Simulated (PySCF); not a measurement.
## Run report: NHO₂, single-point calculation

The run: single-point calculation of NHO₂ (nitrous acid), multiplicity 3. Method and program: TPSS/def2-TZVP, UKS (PySCF 2.14.0).

The geometry is that of the parent species in another charge or spin state. The geometry comes from this level: GFN2-xTB.

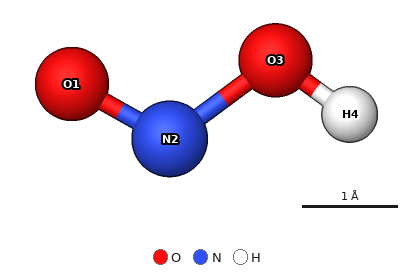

Figure 1. The input geometry (ball-and-stick view, seen on its broad side; atoms are numbered from 1 in the order of the input). Bond lengths as drawn: H–O 0.97 Å and N–O 1.18 to 1.39 Å.

### The input (run.py)
```python
from pyscf import gto, dft

mol = gto.M(
    atom='O 0.424700 0.045690 1.471310; N 0.319310 -0.411420 0.387280; O -0.357270 0.415910 -0.505360; H -0.386730 -0.050180 -1.353230',
    basis='def2-tzvp',
    spin=2,
    max_memory=1860,
    verbose=3,
)

mf = dft.UKS(mol, xc='tpss')
mf.conv_tol = 1e-10
mf.grids.level = 5
mf.kernel()
if not mf.converged:
    mf = mf.newton().run(mf.mo_coeff, mf.mo_occ)

etot = mf.e_tot
print('Final energy', etot)
```

Machine: 1 thread of Arm Neoverse V1, 24 GiB of memory available, shared host.

Command:
```bash
OMP_NUM_THREADS=1 python run.py
```

### What the program printed
```
WARN: HOMO -0.127918530418775 >= LUMO -0.282844493557398

WARN: HOMO -0.0960182920112302 >= LUMO -0.132581248367636

WARN: HOMO -0.130159036490433 >= LUMO -0.19216849775389

WARN: HOMO -0.139090280896085 >= LUMO -0.199716885356295

WARN: HOMO -0.150088599448544 >= LUMO -0.206364593395627

WARN: HOMO -0.142404067443636 >= LUMO -0.198983176186758

WARN: HOMO -0.143815112493101 >= LUMO -0.199863648172268

WARN: HOMO -0.143758064857032 >= LUMO -0.199666901060688

WARN: HOMO -0.143770612429364 >= LUMO -0.199656318655755

WARN: HOMO -0.143768190421312 >= LUMO -0.19965691013482

WARN: HOMO -0.143768509791649 >= LUMO -0.199659254033477

WARN: HOMO -0.143768297878204 >= LUMO -0.199659415779145

WARN: HOMO -0.143768198604775 >= LUMO -0.199658904676809

converged SCF energy = -205.73941566754  <S^2> = 2.0056391  2S+1 = 3.0037571
Final energy -205.73941566754036
```

### Summary

- outcome: converged
- total energy: −205.739416 hartree
- basis functions: 99
- ⟨S²⟩: 2.006
- dipole moment: 2.46 D
- wall time: 54 s
- peak memory: 0.55 GiB
